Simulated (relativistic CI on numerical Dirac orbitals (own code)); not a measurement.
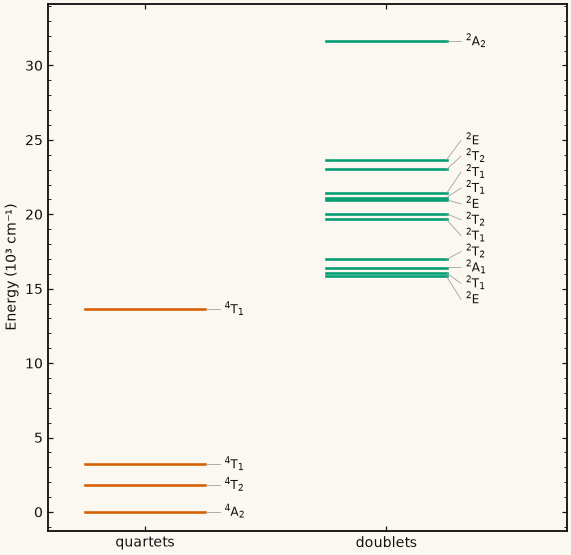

Terms of d⁷ with B = 760 and C = 3,860 cm⁻¹ in a field of Td symmetry with 10Dq = −1,800 cm⁻¹. Parametric ligand-field model of a d shell (Racah B and C, crystal field, no spin-orbit coupling), computed by exact diagonalisation.

**What absorption bands follow from this ladder?**

The ground term is ⁴A₂, high spin, with 4.0 electrons in the e pair. Lowest spin-allowed bands: ⁴T₂ at 1,800 cm⁻¹, ⁴T₁ at 3,190 cm⁻¹ and ⁴T₁ at 13,600 cm⁻¹. Lowest spin-forbidden terms: ²E at 15,800 cm⁻¹ and ²T₁ at 16,100 cm⁻¹.
